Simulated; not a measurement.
Input

```
crystal:
  periodic: [false, false, false]
  atoms:
    - { symbol: Ga, position_ang: [0.0, 0.0, 0.0] }
    - { symbol: Cl, position_ang: [1.5475, 0.0, 1.8865] }
    - { symbol: H, position_ang: [1.7697, 0.0, 0.0287] }
    - { symbol: O, position_ang: [-1.5501, 0.0, -0.895] }
    - { symbol: H, position_ang: [-2.0598, -0.8467, -0.6865] }
basis:
  gaussian: { orbitals: def2-mTZVP }
hamiltonian:
  xc: revpbe
  dispersion: d4
relax:
  f_tol: 0.15
  max_steps: 25
  restrain:
    - { distance: [1, 2], at: 1.37, k: 30.0 }
    - { distance: [0, 1], at: 3.44, k: 30.0 }
    - { distance: [0, 2], at: 2.77, k: 30.0 }
output:
  orbitals: {}
```

Launched as:

```sh
dft run input.yaml --threads 2 --pin off --max-ram 3072MiB --backend cpu --events-out ev --progress --plain --runs-dir out
```

The fields are those of the run's last geometry, not of the input's.

Not at a stationary point (largest force 0.8 eV/Å).

Computed with RKS revPBE-D4/def2-mTZVP.

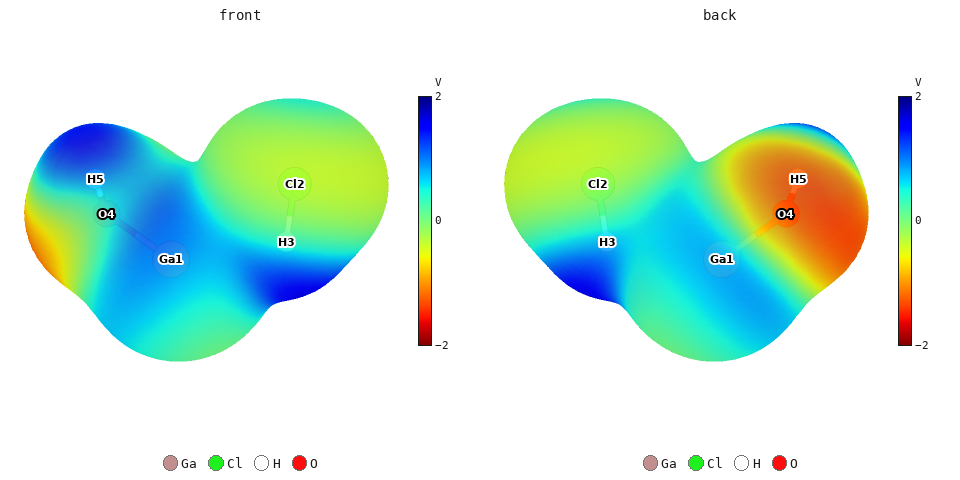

GaHO···HCl. The molecular electrostatic potential painted on the density surface at 0.001 e/bohr³, seen from the front and from behind; the colour scale runs from red (negative) to blue (positive).

> Which sites attract a positive test charge, and which a negative one?

A positive charge is drawn to the negative regions and a negative charge to the positive ones. The most negative region (about −1.4 V) lies over O4, the most positive (about +1.6 V) over H3. Cl2 shows a σ-hole: about +0.4 V at the tip opposite its bond, against about −0.2 V on its flanks. O4 is a likely acceptor of a hydrogen bond.

Run time: the revPBE-D4/def2-mTZVP relaxation behind this (5 atoms in its input) took 14 s of wall time on 2 threads of Intel Xeon 6975P-C (Granite Rapids), with a peak memory of 0.16 GiB. The host was shared, so the time is rough. The program was a development build.
